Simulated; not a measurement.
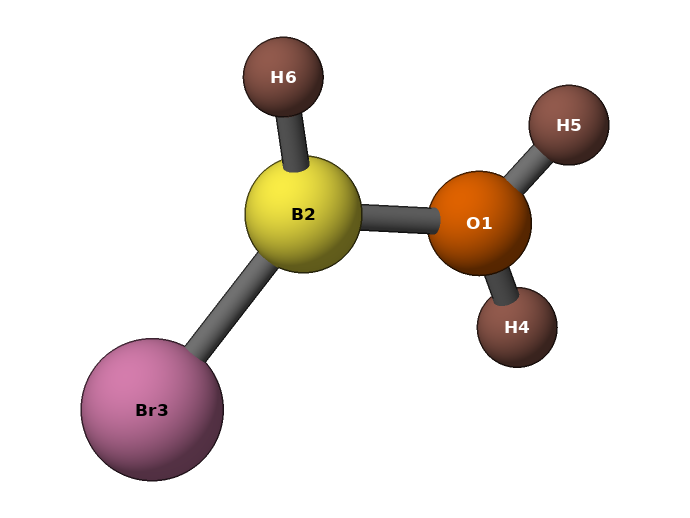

The questions are on Mulliken charges. Charge +1, singlet. The computed structure is the end point of a PBE-D4/def2-SVP optimisation. No frequency run is at hand to confirm it as a minimum. Properties computed with RKS PBE-D4/def2-SVP.

Give the Mulliken charges atom by atom.

| atom | value (e) |
| --- | --- |
| O1 | 0.06 |
| B2 | 0.05 |
| Br3 | 0.19 |
| H4 | 0.28 |
| H5 | 0.30 |
| H6 | 0.12 |

Mulliken values depend strongly on the basis set and can even reverse the polarity of a bond.

Timing: the run behind this (6 atoms in its input) needed 11 s of wall time on 2 threads of Arm Neoverse V2. The host was shared, and the program was a development build.
